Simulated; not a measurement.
**NPS (SMILES N1=PS1): density, localisation and related maps**

Input

```
crystal:
  periodic: [false, false, false]
  atoms:
    - {symbol: "N", position_ang: [-0.306809, -0.778511, -0.414799]}
    - {symbol: P, position_ang: [-0.332607, -0.325663, 1.092444]}
    - {symbol: S, position_ang: [-0.988805, 1.018354, -0.437204]}
basis:
  gaussian: {orbitals: def2-TZVPD}
hamiltonian: {xc: pbe0}
output: {forces: true, orbitals: {seedname: orbitals}}
```

Launched as:

```sh
dft run input.yaml --threads 1 --pin off --max-ram 2610MiB --events-out events.jsonl --progress --plain --runs-dir runs
```

Geometry: B3LYP-D3(BJ)/6-311G**.

Level of theory: isolated molecule in a Gaussian basis; Kohn-Sham density functional theory, functional PBE0.

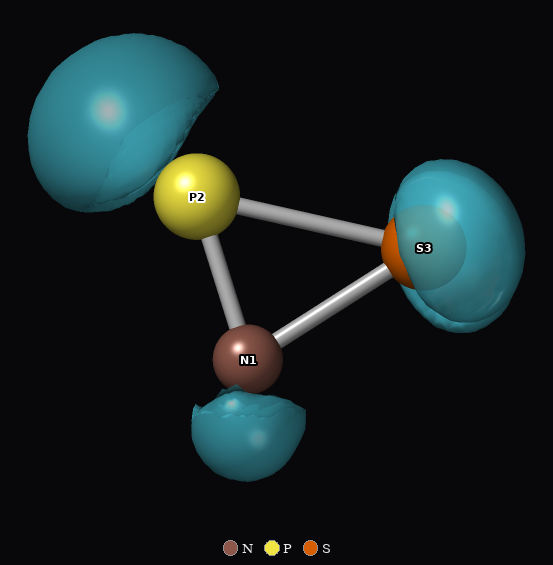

Figure 1. Isosurface of the ELF at 0.9 (cyan), seen across its widest extent. Only the valence region is drawn (cores and ρ < 0.01 e/Å³ removed).

Question: What do the ELF domains correspond to?

Answer: The ELF exceeds this value in one lobe on N, pointing away from the bonds (lone pairs), one lobe on P, pointing away from the bonds (lone pairs) and two lobes on S, pointing away from the bonds (lone pairs, which may merge into one lobe). Profiles from the grid: P–N (1.57 Å): the ELF peaks at about 0.85 between the atoms (a short, strongly polar bond). S–N (1.92 Å): the ELF peaks at about 0.75 between the atoms.

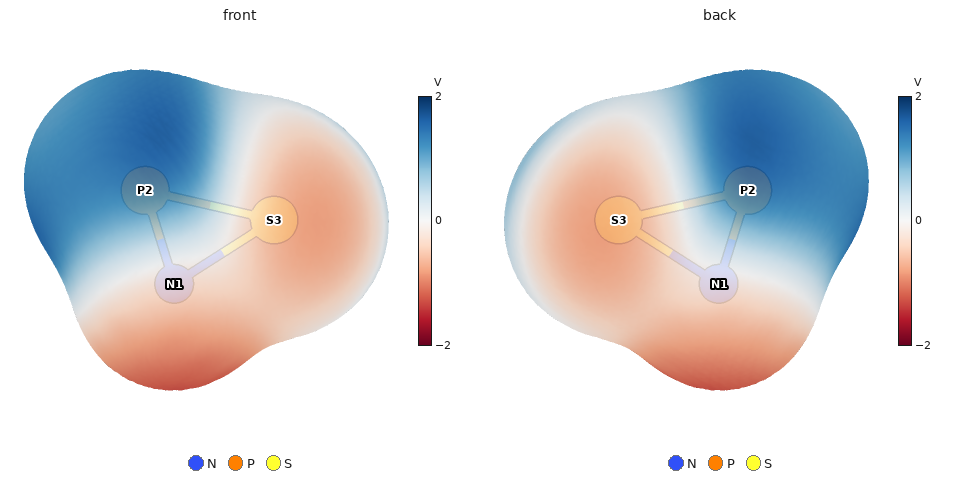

Figure 2. The molecular electrostatic potential painted on the density surface at 0.002 e/bohr³, seen from the front and from behind; red is negative and blue positive.

Question: Which sites attract a positive test charge, and which a negative one?

Answer: A positive charge is drawn to the negative regions and a negative charge to the positive ones. The most negative region (about −1.3 V, or −30 kcal/mol for a unit charge) lies over N1, the most positive (about +1.6 V, or +37 kcal/mol for a unit charge) over P2. N1 is a likely acceptor of a hydrogen bond.

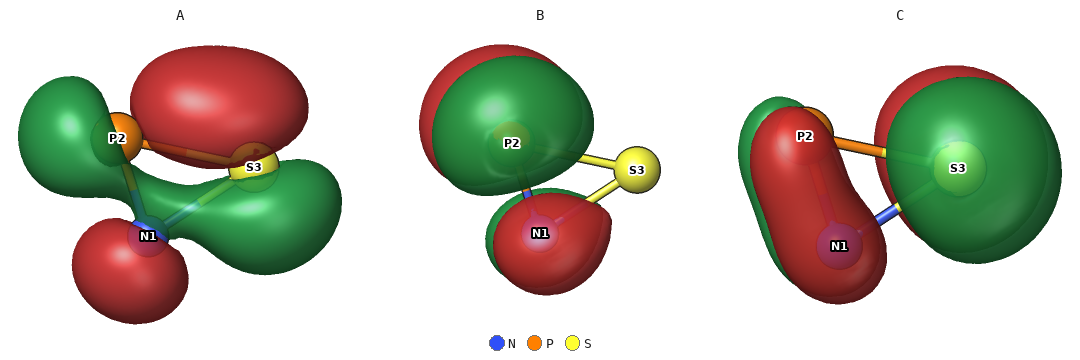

Figure 3. Three frontier orbitals at ±0.1 Å⁻³ᐟ² (green and red are the two phases), in no order.

Question: Order the three orbitals by energy and name them.

Answer: A is the HOMO−1 (−8.44 eV). Its weight (Hirshfeld) is mainly on S3 (about 50 %), N1 (about 25 %) and P2 (about 25 %); it is symmetric in the molecular plane (an in-plane orbital: σ, lone-pair or in-plane π type). C is the HOMO (−6.63 eV). By Hirshfeld shares it lies mainly on S3 (about 70 %), N1 (about 15 %) and P2 (about 10 %); it changes sign across the molecular plane (π type); π-bonding across N1–P2. B is the LUMO (−3.30 eV). By Hirshfeld shares it lies mainly on P2 (about 65 %) and N1 (about 30 %); it changes sign across the molecular plane (π type); π-antibonding (a node) across N1–P2.

Question: What is the HOMO–LUMO gap?

Answer: 3.33 eV between the orbital energies.

Cost: the run behind this (3 atoms in its input) needed 3.3 s of wall time on one thread of Arm Neoverse V1. The host was shared, so the time is rough. The program was a development build.
